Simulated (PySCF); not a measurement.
# Run report: GaCl2O (charge +1), single-point calculation

The run: single-point calculation of GaCl2O, charge +1. Method and program: M06-L/aug-cc-pVDZ, RKS (PySCF 2.14.0).

The run did not end well. The geometry is that of the parent species in another charge or spin state. The geometry comes from this level: PBE0-D4/def2-TZVP.

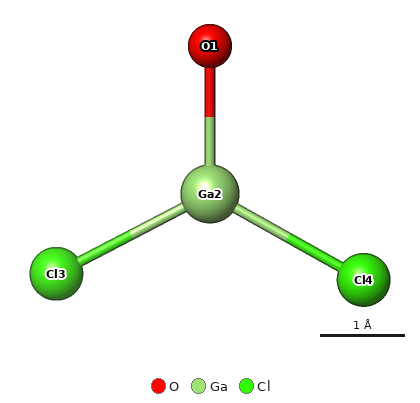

The structure (ball-and-stick view, seen at a tilt; atoms are numbered from 1 in the order of the input). Sticks mark near contacts. Bond lengths as drawn: Cl–Ga 2.11 Å and Ga–O 1.79 Å.

Outcome:

```json
{"quantity": "outcome", "value": "stopped at the time limit"}
{"quantity": "basis functions", "value": "113"}
{"quantity": "hardware", "value": "1 thread of AMD EPYC (Zen 3), 189 GiB of memory available, shared host"}
{"quantity": "wall time", "value": "4.5 min"}
{"quantity": "peak memory", "value": "0.81 GiB"}
```

The run was cut off by its time limit, so the output is incomplete.

Input file (job.py):
```python
from pyscf import gto, dft

mol = gto.Mole()
mol.atom = '''
O    0.746300   1.055700   1.312100
Ga   0.035800   0.016900   0.034200
Cl   0.760400  -1.952900  -0.180900
Cl  -1.486800   0.819800  -1.185700
'''
mol.spin = 0
mol.max_memory = 1860
mol.charge = 1
mol.basis = 'aug-cc-pvdz'
mol.verbose = 3
mol.build()

myscf = dft.RKS(mol)
myscf.xc = 'm06-l'
myscf.conv_tol = 1e-10
myscf.grids.level = 5
myscf.kernel()
if not myscf.converged:
    myscf = myscf.newton().run(myscf.mo_coeff, myscf.mo_occ)

energy = myscf.e_tot
print('E(%s) = %.9f' % ('M06-L', energy))
```

Command:
```bash
OMP_NUM_THREADS=1 python job.py
```

Output:
```
SCF not converged.
SCF energy = -2919.9055132418
```
